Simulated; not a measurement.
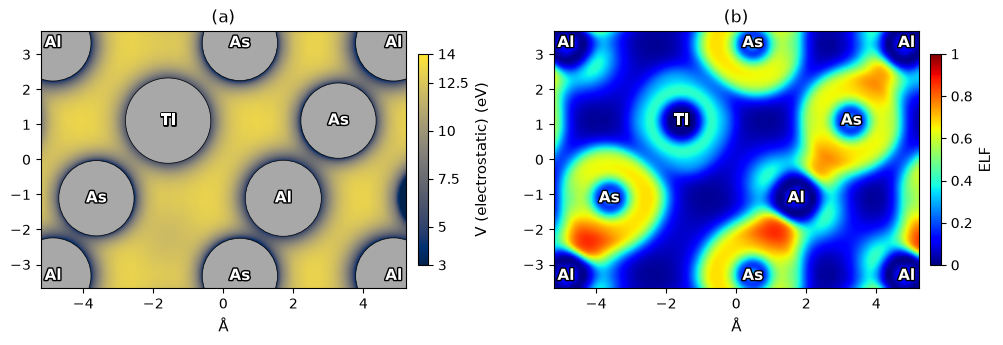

The picture shows: Al₂TlAs₃. (a) electrostatic potential energy of an electron; (b) electron localisation function on the (110) plane of the conventional cell. Grey discs cover the atomic cores in the potential map.

Space group P-3m1; a cell that goes back to a database of computed crystals (as listed there, or changed since), not necessarily the ambient phase; started from the K2NaCl3-164 prototype, which need not be the ambient phase.

Level of theory: DFT, r2SCAN+rVV10, plane waves, PAW.

```
Al Tl As
1.0
     3.83954    0.00000    0.00000
    -1.91977    3.32514    0.00000
     0.00000    0.00000    9.72744
Al Tl As
2 1 3
Cartesian
  0.0000 2.2168 6.4392
  1.9198 1.1084 3.2883
  0.0000 0.0000 0.0000
  0.0000 2.2168 2.0475
  1.9198 1.1084 7.6799
  0.0000 0.0000 4.8637
```

Q: What do the fields say about this system?

A: The section cuts through Al, Tl and As sites. Al–As (2.54 Å): the ELF peaks at about 0.85 between the atoms. Tl–As (3.02 Å): the ELF is about 0.30 at the midpoint. Al–As (2.72 Å): the ELF peaks at about 0.75 between the atoms. Outside the cores the potential energy rises away from the atoms and is highest about 2.3 Å from the nearest atoms; its zero is arbitrary.

Time and hardware: the r2SCAN+rVV10 single point behind this (6 atoms in its input) took 24 s on 2 threads of AMD EPYC 7R13 (Zen 3), with a peak memory of 1.2 GiB. The command was `dft run input.yaml --threads 2 --pin off --max-ram 20275MiB --backend cpu --events-out ev --progress --plain --runs-dir out`. The host was shared with other jobs. The program was a development build.
